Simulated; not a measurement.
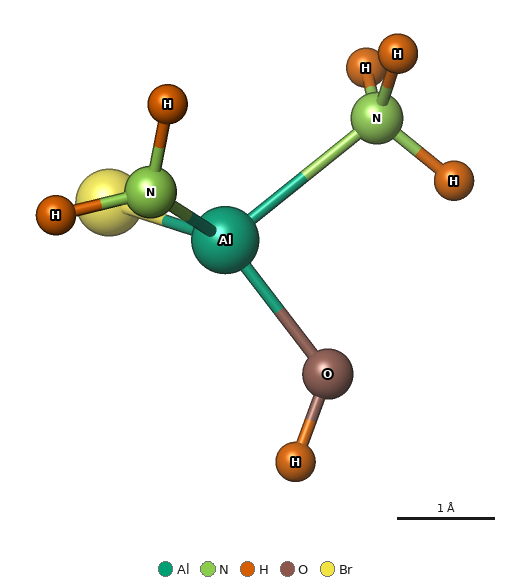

*The structure as given in the input (ball-and-stick view, seen at a tilt). Sticks mark near contacts.*

## Molecular dynamics, with input and output: AlN$_{2}$H$_{6}$BrO (part 1 of 4)

AlN$_{2}$H$_{6}$BrO, computed with RKS PBE/def2-SVP.

It belongs to a series of runs on one base structure; here: dynamics from the highest image of the converged band.

The program's output:
```
Engine: dft, aarch64-unknown-linux-gnu
Functional definition: PBE
  parameter kappa = 0.804
  parameter beta = 0.06672455060314922
  exchange = pbe_x(kappa = kappa, mu = beta*pi^2/3)
  correlation = pbe_c(beta = beta)
1373 factors; their error is unknown
mean field evaluation 1: about -81720.1605 eV, gradient 9.9e1 eV
mean field evaluation 2: about -81618.3316 eV, gradient 2.0e2 eV
mean field evaluation 4: about -81738.1425 eV, gradient 2.0e1 eV
mean field evaluation 8: about -81738.9002 eV, gradient 2.9e-1 eV
mean field evaluation 16: about -81738.8012 eV, gradient 5.5e-4 eV
mean field -81738.80119974 eV, -3003.8455395412 hartree, gradient 2.9e-5 eV, S^2 0.000000; 0 other end points of the search recorded, 0 dependent functions left out
the calculation of the forces begins
reference -81738.80124099 eV, -3003.8455410570 hartree; 38, 38 occupied and 84, 84 virtual orbitals, 1373 factors
md step     0: t =     0.00 fs  T =   300.0 K  F+E_penalty+E_count = -81738.80119974 eV  E_kin = 0.349002 eV  conserved = -81738.45219775 eV  (28 SCF iters)
these checks for a lower state are left out or cut short: starts, cluster_reference, orbital_swaps, neighbouring_geometries, increment
1373 factors; their error is unknown
mean field -81738.79551219 eV, -3003.8453305274 hartree, gradient 2.1e-5 eV, S^2 0.000000; 0 other end points of the search recorded, 0 dependent functions left out
the calculation of the forces begins
reference -81738.79555348 eV, -3003.8453320449 hartree; 38, 38 occupied and 84, 84 virtual orbitals, 1373 factors
md step     1: t =     0.50 fs  T =   295.2 K  F+E_penalty+E_count = -81738.79551219 eV  E_kin = 0.343420 eV  conserved = -81738.45209256 eV  (28 SCF iters)
[... from here on the SCF iterations and repeated set-up lines of each step are left out, up to the last step ...]
md step     2: t =     1.00 fs  T =   281.9 K  F+E_penalty+E_count = -81738.77972625 eV  E_kin = 0.327910 eV  conserved = -81738.45181586 eV  (29 SCF iters)
md step     3: t =     1.50 fs  T =   263.6 K  F+E_penalty+E_count = -81738.75812782 eV  E_kin = 0.306645 eV  conserved = -81738.45148236 eV  (28 SCF iters)
md step     4: t =     2.00 fs  T =   244.7 K  F+E_penalty+E_count = -81738.73587963 eV  E_kin = 0.284647 eV  conserved = -81738.45123308 eV  (29 SCF iters)
md step     5: t =     2.50 fs  T =   228.4 K  F+E_penalty+E_count = -81738.71687294 eV  E_kin = 0.265714 eV  conserved = -81738.45115937 eV  (30 SCF iters)
md step     6: t =     3.00 fs  T =   215.8 K  F+E_penalty+E_count = -81738.70232751 eV  E_kin = 0.251073 eV  conserved = -81738.45125489 eV  (29 SCF iters)
md step     7: t =     3.50 fs  T =   205.8 K  F+E_penalty+E_count = -81738.69085508 eV  E_kin = 0.239424 eV  conserved = -81738.45143083 eV  (29 SCF iters)
md step     8: t =     4.00 fs  T =   196.2 K  F+E_penalty+E_count = -81738.67978230 eV  E_kin = 0.228206 eV  conserved = -81738.45157584 eV  (30 SCF iters)
md step     9: t =     4.50 fs  T =   185.0 K  F+E_penalty+E_count = -81738.66685848 eV  E_kin = 0.215247 eV  conserved = -81738.45161161 eV  (30 SCF iters)
md step    10: t =     5.00 fs  T =   171.9 K  F+E_penalty+E_count = -81738.65150059 eV  E_kin = 0.199985 eV  conserved = -81738.45151514 eV  (30 SCF iters)
md step    11: t =     5.50 fs  T =   158.1 K  F+E_penalty+E_count = -81738.63518955 eV  E_kin = 0.183875 eV  conserved = -81738.45131501 eV  (30 SCF iters)
md step    12: t =     6.00 fs  T =   146.1 K  F+E_penalty+E_count = -81738.62103776 eV  E_kin = 0.169960 eV  conserved = -81738.45107800 eV  (30 SCF iters)
md step    13: t =     6.50 fs  T =   139.1 K  F+E_penalty+E_count = -81738.61273488 eV  E_kin = 0.161844 eV  conserved = -81738.45089074 eV  (30 SCF iters)
md step    14: t =     7.00 fs  T =   139.6 K  F+E_penalty+E_count = -81738.61318353 eV  E_kin = 0.162351 eV  conserved = -81738.45083238 eV  (30 SCF iters)
md step    15: t =     7.50 fs  T =   148.1 K  F+E_penalty+E_count = -81738.62326592 eV  E_kin = 0.172323 eV  conserved = -81738.45094255 eV  (29 SCF iters)
md step    16: t =     8.00 fs  T =   163.4 K  F+E_penalty+E_count = -81738.64123777 eV  E_kin = 0.190038 eV  conserved = -81738.45120025 eV  (29 SCF iters)
md step    17: t =     8.50 fs  T =   181.8 K  F+E_penalty+E_count = -81738.66306982 eV  E_kin = 0.211542 eV  conserved = -81738.45152759 eV  (29 SCF iters)
md step    18: t =     9.00 fs  T =   199.3 K  F+E_penalty+E_count = -81738.68367165 eV  E_kin = 0.231854 eV  conserved = -81738.45181803 eV  (30 SCF iters)
md step    19: t =     9.50 fs  T =   212.0 K  F+E_penalty+E_count = -81738.69855473 eV  E_kin = 0.246579 eV  conserved = -81738.45197603 eV  (29 SCF iters)
md step    20: t =    10.00 fs  T =   217.8 K  F+E_penalty+E_count = -81738.70531508 eV  E_kin = 0.253362 eV  conserved = -81738.45195317 eV  (30 SCF iters)
md step    21: t =    10.50 fs  T =   217.1 K  F+E_penalty+E_count = -81738.70436457 eV  E_kin = 0.252593 eV  conserved = -81738.45177178 eV  (30 SCF iters)
md step    22: t =    11.00 fs  T =   212.3 K  F+E_penalty+E_count = -81738.69855349 eV  E_kin = 0.247029 eV  conserved = -81738.45152430 eV  (30 SCF iters)
md step    23: t =    11.50 fs  T =   206.6 K  F+E_penalty+E_count = -81738.69172526 eV  E_kin = 0.240390 eV  conserved = -81738.45133565 eV  (30 SCF iters)
md step    24: t =    12.00 fs  T =   202.4 K  F+E_penalty+E_count = -81738.68680181 eV  E_kin = 0.235505 eV  conserved = -81738.45129719 eV  (29 SCF iters)
md step    25: t =    12.50 fs  T =   200.3 K  F+E_penalty+E_count = -81738.68439298 eV  E_kin = 0.232979 eV  conserved = -81738.45141378 eV  (30 SCF iters)
md step    26: t =    13.00 fs  T =   198.7 K  F+E_penalty+E_count = -81738.68271013 eV  E_kin = 0.231104 eV  conserved = -81738.45160611 eV  (30 SCF iters)
md step    27: t =    13.50 fs  T =   195.1 K  F+E_penalty+E_count = -81738.67875632 eV  E_kin = 0.226992 eV  conserved = -81738.45176428 eV  (29 SCF iters)
md step    28: t =    14.00 fs  T =   187.6 K  F+E_penalty+E_count = -81738.67001001 eV  E_kin = 0.218203 eV  conserved = -81738.45180725 eV  (29 SCF iters)
md step    29: t =    14.50 fs  T =   175.4 K  F+E_penalty+E_count = -81738.65570569 eV  E_kin = 0.203995 eV  conserved = -81738.45171110 eV  (30 SCF iters)
md step    30: t =    15.00 fs  T =   159.7 K  F+E_penalty+E_count = -81738.63725391 eV  E_kin = 0.185750 eV  conserved = -81738.45150354 eV  (30 SCF iters)
md step    31: t =    15.50 fs  T =   143.2 K  F+E_penalty+E_count = -81738.61783555 eV  E_kin = 0.166589 eV  conserved = -81738.45124639 eV  (30 SCF iters)
md step    32: t =    16.00 fs  T =   129.3 K  F+E_penalty+E_count = -81738.60143241 eV  E_kin = 0.150415 eV  conserved = -81738.45101719 eV  (30 SCF iters)
md step    33: t =    16.50 fs  T =   121.0 K  F+E_penalty+E_count = -81738.59159762 eV  E_kin = 0.140708 eV  conserved = -81738.45088973 eV  (30 SCF iters)
md step    34: t =    17.00 fs  T =   119.8 K  F+E_penalty+E_count = -81738.59029289 eV  E_kin = 0.139382 eV  conserved = -81738.45091104 eV  (30 SCF iters)
md step    35: t =    17.50 fs  T =   125.6 K  F+E_penalty+E_count = -81738.59716176 eV  E_kin = 0.146081 eV  conserved = -81738.45108043 eV  (29 SCF iters)
md step    36: t =    18.00 fs  T =   136.0 K  F+E_penalty+E_count = -81738.60955736 eV  E_kin = 0.158215 eV  conserved = -81738.45134275 eV  (30 SCF iters)
md step    37: t =    18.50 fs  T =   147.7 K  F+E_penalty+E_count = -81738.62341702 eV  E_kin = 0.171814 eV  conserved = -81738.45160345 eV  (30 SCF iters)
md step    38: t =    19.00 fs  T =   157.3 K  F+E_penalty+E_count = -81738.63473811 eV  E_kin = 0.182975 eV  conserved = -81738.45176268 eV  (28 SCF iters)
md step    39: t =    19.50 fs  T =   162.8 K  F+E_penalty+E_count = -81738.64111599 eV  E_kin = 0.189358 eV  conserved = -81738.45175823 eV  (29 SCF iters)
md step    40: t =    20.00 fs  T =   164.2 K  F+E_penalty+E_count = -81738.64267484 eV  E_kin = 0.191073 eV  conserved = -81738.45160194 eV  (30 SCF iters)
md step    41: t =    20.50 fs  T =   163.7 K  F+E_penalty+E_count = -81738.64185009 eV  E_kin = 0.190464 eV  conserved = -81738.45138593 eV  (30 SCF iters)
md step    42: t =    21.00 fs  T =   163.9 K  F+E_penalty+E_count = -81738.64196195 eV  E_kin = 0.190722 eV  conserved = -81738.45123971 eV  (29 SCF iters)
md step    43: t =    21.50 fs  T =   166.8 K  F+E_penalty+E_count = -81738.64525414 eV  E_kin = 0.194002 eV  conserved = -81738.45125191 eV  (29 SCF iters)
md step    44: t =    22.00 fs  T =   172.0 K  F+E_penalty+E_count = -81738.65155854 eV  E_kin = 0.200145 eV  conserved = -81738.45141356 eV  (29 SCF iters)
md step    45: t =    22.50 fs  T =   177.7 K  F+E_penalty+E_count = -81738.65841377 eV  E_kin = 0.206782 eV  conserved = -81738.45163137 eV  (29 SCF iters)
md step    46: t =    23.00 fs  T =   181.1 K  F+E_penalty+E_count = -81738.66245512 eV  E_kin = 0.210661 eV  conserved = -81738.45179451 eV  (30 SCF iters)
md step    47: t =    23.50 fs  T =   179.9 K  F+E_penalty+E_count = -81738.66110656 eV  E_kin = 0.209272 eV  conserved = -81738.45183499 eV  (30 SCF iters)
md step    48: t =    24.00 fs  T =   173.6 K  F+E_penalty+E_count = -81738.65366700 eV  E_kin = 0.201923 eV  conserved = -81738.45174388 eV  (29 SCF iters)
md step    49: t =    24.50 fs  T =   163.3 K  F+E_penalty+E_count = -81738.64150085 eV  E_kin = 0.189946 eV  conserved = -81738.45155484 eV  (30 SCF iters)
md step    50: t =    25.00 fs  T =   151.5 K  F+E_penalty+E_count = -81738.62753794 eV  E_kin = 0.176214 eV  conserved = -81738.45132362 eV  (30 SCF iters)
md step    51: t =    25.50 fs  T =   141.2 K  F+E_penalty+E_count = -81738.61539002 eV  E_kin = 0.164274 eV  conserved = -81738.45111567 eV  (31 SCF iters)
md step    52: t =    26.00 fs  T =   135.2 K  F+E_penalty+E_count = -81738.60830167 eV  E_kin = 0.157307 eV  conserved = -81738.45099473 eV  (31 SCF iters)
md step    53: t =    26.50 fs  T =   135.1 K  F+E_penalty+E_count = -81738.60814229 eV  E_kin = 0.157137 eV  conserved = -81738.45100509 eV  (31 SCF iters)
md step    54: t =    27.00 fs  T =   140.6 K  F+E_penalty+E_count = -81738.61473722 eV  E_kin = 0.163590 eV  conserved = -81738.45114772 eV  (31 SCF iters)
md step    55: t =    27.50 fs  T =   150.0 K  F+E_penalty+E_count = -81738.62587486 eV  E_kin = 0.174503 eV  conserved = -81738.45137161 eV  (31 SCF iters)
md step    56: t =    28.00 fs  T =   160.3 K  F+E_penalty+E_count = -81738.63812191 eV  E_kin = 0.186535 eV  conserved = -81738.45158710 eV  (31 SCF iters)
md step    57: t =    28.50 fs  T =   168.9 K  F+E_penalty+E_count = -81738.64821859 eV  E_kin = 0.196516 eV  conserved = -81738.45170229 eV  (31 SCF iters)
md step    58: t =    29.00 fs  T =   174.3 K  F+E_penalty+E_count = -81738.65448261 eV  E_kin = 0.202814 eV  conserved = -81738.45166827 eV  (31 SCF iters)
md step    59: t =    29.50 fs  T =   177.1 K  F+E_penalty+E_count = -81738.65753098 eV  E_kin = 0.206020 eV  conserved = -81738.45151126 eV  (30 SCF iters)
md step    60: t =    30.00 fs  T =   179.2 K  F+E_penalty+E_count = -81738.65984485 eV  E_kin = 0.208516 eV  conserved = -81738.45132874 eV  (31 SCF iters)
md step    61: t =    30.50 fs  T =   183.1 K  F+E_penalty+E_count = -81738.66426929 eV  E_kin = 0.213032 eV  conserved = -81738.45123777 eV  (29 SCF iters)
md step    62: t =    31.00 fs  T =   189.9 K  F+E_penalty+E_count = -81738.67223704 eV  E_kin = 0.220935 eV  conserved = -81738.45130225 eV  (30 SCF iters)
md step    63: t =    31.50 fs  T =   198.8 K  F+E_penalty+E_count = -81738.68279376 eV  E_kin = 0.231300 eV  conserved = -81738.45149407 eV  (30 SCF iters)
md step    64: t =    32.00 fs  T =   207.4 K  F+E_penalty+E_count = -81738.69299649 eV  E_kin = 0.241277 eV  conserved = -81738.45171971 eV  (29 SCF iters)
md step    65: t =    32.50 fs  T =   212.7 K  F+E_penalty+E_count = -81738.69931215 eV  E_kin = 0.247429 eV  conserved = -81738.45188273 eV  (29 SCF iters)
md step    66: t =    33.00 fs  T =   212.5 K  F+E_penalty+E_count = -81738.69910127 eV  E_kin = 0.247171 eV  conserved = -81738.45193028 eV  (29 SCF iters)
md step    67: t =    33.50 fs  T =   206.0 K  F+E_penalty+E_count = -81738.69148648 eV  E_kin = 0.239629 eV  conserved = -81738.45185723 eV  (29 SCF iters)
md step    68: t =    34.00 fs  T =   194.1 K  F+E_penalty+E_count = -81738.67748138 eV  E_kin = 0.225791 eV  conserved = -81738.45169086 eV  (29 SCF iters)
md step    69: t =    34.50 fs  T =   178.9 K  F+E_penalty+E_count = -81738.65959808 eV  E_kin = 0.208124 eV  conserved = -81738.45147359 eV  (30 SCF iters)
md step    70: t =    35.00 fs  T =   163.3 K  F+E_penalty+E_count = -81738.64117874 eV  E_kin = 0.189923 eV  conserved = -81738.45125623 eV  (30 SCF iters)
md step    71: t =    35.50 fs  T =   150.0 K  F+E_penalty+E_count = -81738.62558043 eV  E_kin = 0.174488 eV  conserved = -81738.45109243 eV  (31 SCF iters)
md step    72: t =    36.00 fs  T =   141.2 K  F+E_penalty+E_count = -81738.61532555 eV  E_kin = 0.164299 eV  conserved = -81738.45102660 eV  (31 SCF iters)
md step    73: t =    36.50 fs  T =   137.8 K  F+E_penalty+E_count = -81738.61141848 eV  E_kin = 0.160343 eV  conserved = -81738.45107564 eV  (29 SCF iters)
md step    74: t =    37.00 fs  T =   139.2 K  F+E_penalty+E_count = -81738.61310295 eV  E_kin = 0.161887 eV  conserved = -81738.45121552 eV  (29 SCF iters)
md step    75: t =    37.50 fs  T =   143.4 K  F+E_penalty+E_count = -81738.61825621 eV  E_kin = 0.166873 eV  conserved = -81738.45138322 eV  (30 SCF iters)
md step    76: t =    38.00 fs  T =   148.6 K  F+E_penalty+E_count = -81738.62437743 eV  E_kin = 0.172880 eV  conserved = -81738.45149778 eV  (31 SCF iters)
md step    77: t =    38.50 fs  T =   153.3 K  F+E_penalty+E_count = -81738.62982973 eV  E_kin = 0.178333 eV  conserved = -81738.45149643 eV  (30 SCF iters)
md step    78: t =    39.00 fs  T =   157.6 K  F+E_penalty+E_count = -81738.63477266 eV  E_kin = 0.183400 eV  conserved = -81738.45137303 eV  (30 SCF iters)
md step    79: t =    39.50 fs  T =   163.3 K  F+E_penalty+E_count = -81738.64121166 eV  E_kin = 0.190017 eV  conserved = -81738.45119469 eV  (30 SCF iters)
md step    80: t =    40.00 fs  T =   172.7 K  F+E_penalty+E_count = -81738.65193598 eV  E_kin = 0.200859 eV  conserved = -81738.45107679 eV  (29 SCF iters)
md step    81: t =    40.50 fs  T =   187.1 K  F+E_penalty+E_count = -81738.66876970 eV  E_kin = 0.217656 eV  conserved = -81738.45111355 eV  (29 SCF iters)
md step    82: t =    41.00 fs  T =   206.2 K  F+E_penalty+E_count = -81738.69115305 eV  E_kin = 0.239837 eV  conserved = -81738.45131595 eV  (29 SCF iters)
md step    83: t =    41.50 fs  T =   227.2 K  F+E_penalty+E_count = -81738.71597406 eV  E_kin = 0.264369 eV  conserved = -81738.45160518 eV  (29 SCF iters)
md step    84: t =    42.00 fs  T =   246.6 K  F+E_penalty+E_count = -81738.73874804 eV  E_kin = 0.286882 eV  conserved = -81738.45186594 eV  (29 SCF iters)
md step    85: t =    42.50 fs  T =   260.8 K  F+E_penalty+E_count = -81738.75537391 eV  E_kin = 0.303364 eV  conserved = -81738.45200999 eV  (30 SCF iters)
md step    86: t =    43.00 fs  T =   267.8 K  F+E_penalty+E_count = -81738.76351813 eV  E_kin = 0.311512 eV  conserved = -81738.45200635 eV  (29 SCF iters)
md step    87: t =    43.50 fs  T =   267.6 K  F+E_penalty+E_count = -81738.76313968 eV  E_kin = 0.311264 eV  conserved = -81738.45187530 eV  (29 SCF iters)
md step    88: t =    44.00 fs  T =   261.8 K  F+E_penalty+E_count = -81738.75620658 eV  E_kin = 0.304538 eV  conserved = -81738.45166859 eV  (30 SCF iters)
md step    89: t =    44.50 fs  T =   253.1 K  F+E_penalty+E_count = -81738.74588966 eV  E_kin = 0.294437 eV  conserved = -81738.45145246 eV  (29 SCF iters)
md step    90: t =    45.00 fs  T =   244.3 K  F+E_penalty+E_count = -81738.73550960 eV  E_kin = 0.284216 eV  conserved = -81738.45129338 eV  (29 SCF iters)
md step    91: t =    45.50 fs  T =   237.5 K  F+E_penalty+E_count = -81738.72748225 eV  E_kin = 0.276240 eV  conserved = -81738.45124248 eV  (30 SCF iters)
md step    92: t =    46.00 fs  T =   233.1 K  F+E_penalty+E_count = -81738.72253356 eV  E_kin = 0.271218 eV  conserved = -81738.45131510 eV  (29 SCF iters)
md step    93: t =    46.50 fs  T =   230.4 K  F+E_penalty+E_count = -81738.71948746 eV  E_kin = 0.268009 eV  conserved = -81738.45147865 eV  (29 SCF iters)
md step    94: t =    47.00 fs  T =   227.1 K  F+E_penalty+E_count = -81738.71581161 eV  E_kin = 0.264156 eV  conserved = -81738.45165562 eV  (30 SCF iters)
md step    95: t =    47.50 fs  T =   221.0 K  F+E_penalty+E_count = -81738.70884804 eV  E_kin = 0.257100 eV  conserved = -81738.45174853 eV  (30 SCF iters)
md step    96: t =    48.00 fs  T =   211.2 K  F+E_penalty+E_count = -81738.69732363 eV  E_kin = 0.245642 eV  conserved = -81738.45168199 eV  (30 SCF iters)
md step    97: t =    48.50 fs  T =   198.6 K  F+E_penalty+E_count = -81738.68247488 eV  E_kin = 0.231025 eV  conserved = -81738.45144968 eV  (30 SCF iters)
md step    98: t =    49.00 fs  T =   186.5 K  F+E_penalty+E_count = -81738.66807599 eV  E_kin = 0.216936 eV  conserved = -81738.45113973 eV  (30 SCF iters)
md step    99: t =    49.50 fs  T =   178.9 K  F+E_penalty+E_count = -81738.65902987 eV  E_kin = 0.208124 eV  conserved = -81738.45090541 eV  (31 SCF iters)
md step   100: t =    50.00 fs  T =   178.9 K  F+E_penalty+E_count = -81738.65902172 eV  E_kin = 0.208146 eV  conserved = -81738.45087599 eV  (29 SCF iters)
md step   101: t =    50.50 fs  T =   187.0 K  F+E_penalty+E_count = -81738.66856941 eV  E_kin = 0.217501 eV  conserved = -81738.45106873 eV  (30 SCF iters)
md step   102: t =    51.00 fs  T =   200.6 K  F+E_penalty+E_count = -81738.68475856 eV  E_kin = 0.233380 eV  conserved = -81738.45137856 eV  (30 SCF iters)
md step   103: t =    51.50 fs  T =   215.9 K  F+E_penalty+E_count = -81738.70280969 eV  E_kin = 0.251155 eV  conserved = -81738.45165488 eV  (30 SCF iters)
md step   104: t =    52.00 fs  T =   229.1 K  F+E_penalty+E_count = -81738.71836484 eV  E_kin = 0.266572 eV  conserved = -81738.45179281 eV  (29 SCF iters)
md step   105: t =    52.50 fs  T =   238.4 K  F+E_penalty+E_count = -81738.72913359 eV  E_kin = 0.277362 eV  conserved = -81738.45177189 eV  (30 SCF iters)
md step   106: t =    53.00 fs  T =   243.8 K  F+E_penalty+E_count = -81738.73527439 eV  E_kin = 0.283637 eV  conserved = -81738.45163785 eV  (30 SCF iters)
md step   107: t =    53.50 fs  T =   246.9 K  F+E_penalty+E_count = -81738.73873207 eV  E_kin = 0.287268 eV  conserved = -81738.45146428 eV  (29 SCF iters)
md step   108: t =    54.00 fs  T =   250.0 K  F+E_penalty+E_count = -81738.74210162 eV  E_kin = 0.290780 eV  conserved = -81738.45132189 eV  (29 SCF iters)
md step   109: t =    54.50 fs  T =   254.7 K  F+E_penalty+E_count = -81738.74750684 eV  E_kin = 0.296245 eV  conserved = -81738.45126214 eV  (29 SCF iters)
md step   110: t =    55.00 fs  T =   261.7 K  F+E_penalty+E_count = -81738.75578023 eV  E_kin = 0.304472 eV  conserved = -81738.45130848 eV  (29 SCF iters)
md step   111: t =    55.50 fs  T =   270.5 K  F+E_penalty+E_count = -81738.76610062 eV  E_kin = 0.314650 eV  conserved = -81738.45145086 eV  (29 SCF iters)
md step   112: t =    56.00 fs  T =   279.0 K  F+E_penalty+E_count = -81738.77617518 eV  E_kin = 0.324530 eV  conserved = -81738.45164493 eV  (29 SCF iters)
md step   113: t =    56.50 fs  T =   284.6 K  F+E_penalty+E_count = -81738.78296415 eV  E_kin = 0.331144 eV  conserved = -81738.45181968 eV  (29 SCF iters)
md step   114: t =    57.00 fs  T =   285.3 K  F+E_penalty+E_count = -81738.78380597 eV  E_kin = 0.331908 eV  conserved = -81738.45189800 eV  (29 SCF iters)
```

Timing: a run of the PBE/def2-SVP dynamics calculation behind this (11 atoms in its input) took 4.4 min on 4 threads of Arm Neoverse V1, with a peak memory of 0.18 GiB. The command was `dft run input.yaml --threads 4 --pin off --max-ram 5120MiB --backend cpu --events-out ev --progress --plain --runs-dir out`. The host was shared, and the program was a development build.
